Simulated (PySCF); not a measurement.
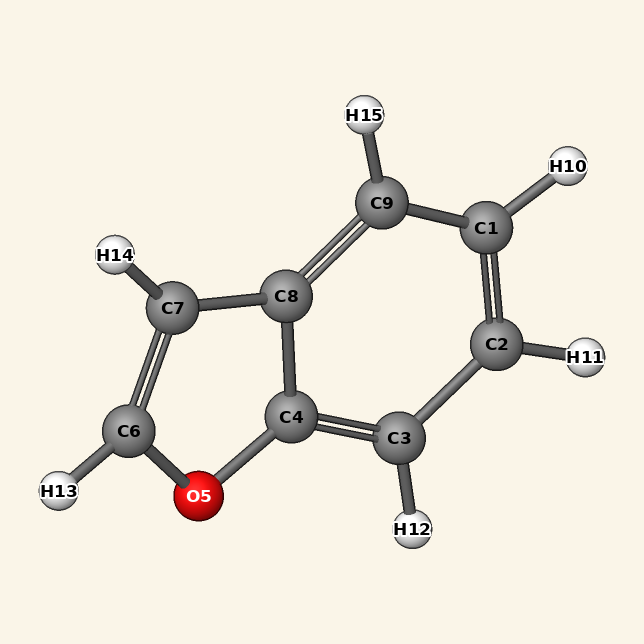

The questions are on isotropic NMR shieldings of the C atoms. Geometry: a frame of a GFN2-xTB molecular-dynamics simulation, not a minimum. Level of theory: GIAO PBE0/pcSseg-1 NMR shielding, non-relativistic, gas phase (PySCF 2.14.0).

Give the isotropic NMR shieldings of the C atoms atom by atom.

```csv
atom,σ (ppm)
C1,54.4
C2,50.5
C3,65.4
C4,24.9
C6,30.8
C7,69.8
C8,47.1
C9,63.2
```

The PBE0/pcSseg-1 NMR shielding run behind this (15 atoms in its input) took 24 s of wall time on one thread (processor not recorded).
